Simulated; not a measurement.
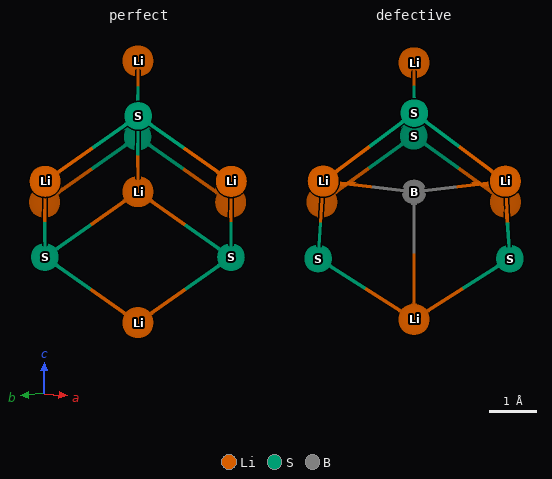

Left: perfect Li₂S. Right: the same region with one point defect, after relaxing the atoms in a supercell of 96 sites. A ball-and-stick model of the atoms within 3.8 Å of one point, seen from a free direction.

The calculation used an electronic-structure code, DFT, PBEsol, PAW, plane waves. (plane-wave cutoff 420 eV; k-point mesh 1 × 1 × 1; mesh shifted by (0.25, 0.25, 0.25); no spin polarisation) Fermi-Dirac smearing of 0.01 eV. The axes drawn are those of the host's conventional cell.

Which defect is it?

A lithium atom is replaced by boron.

The charge state of the cell is 0.

What does the relaxation do around it?

In the host the Li atom has 4 S at 2.45 Å, 6 Li at 2.83 Å; the B atom ends with 4 S at 2.49 to 2.52 Å, 6 Li at 2.75 to 2.79 Å. Of the host's atoms, a lithium atom moves furthest from its site, by 0.07 Å.

The PBEsol relaxation behind this (96 atoms in its input) took 3.7 s (wall time) on one NVIDIA GB200 GPU, with 8 threads of Arm Neoverse V2. The machine was shared, and the program was a development build.
